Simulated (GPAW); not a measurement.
# How bonding lowers the inner potential of YAs

YAs, cubic, space group Fm3̄m (No. 225), a = 5.822 Å. An unrelaxed 11.6 Å thick slab with its faces normal to [001] was run with PBE in GPAW. The curves are averages over planes parallel to the faces: above, the electron density less that of free spherical atoms; below, what this does to the electrostatic potential. Grey lines mark the atomic planes; the vacuum lies on both sides.

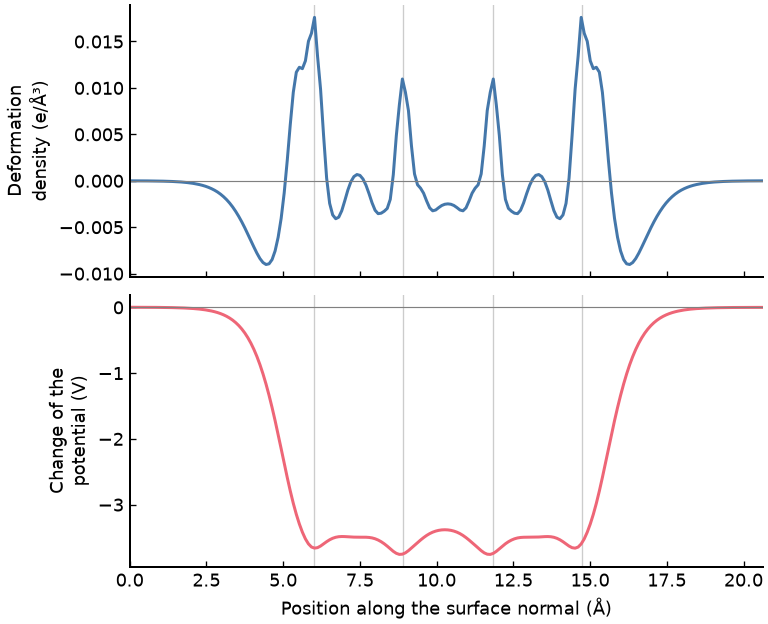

Averaged over the slab the potential changes by −3.43 V. Superposed free atoms alone have a mean inner potential of 18.84 V, so the slab comes to 15.41 V. Free atoms have wide outer clouds; in the solid these are drawn in, which lowers the mean potential. The run says nothing on whether this crystal structure is the stable one.

Unless a measurement is named, the values are calculated.

Run times and hardware (GPAW, PBE, YAs, cutoff 450 eV), all on 4 MPI ranks of Arm Neoverse N1, shared host:

| run | atoms | k-mesh | wall time |
| --- | --- | --- | --- |
| SCF and density | 2 | 7×7×7 | 8.8 s |
| slab of the crystal | – | 3×3×1 | 79 s |
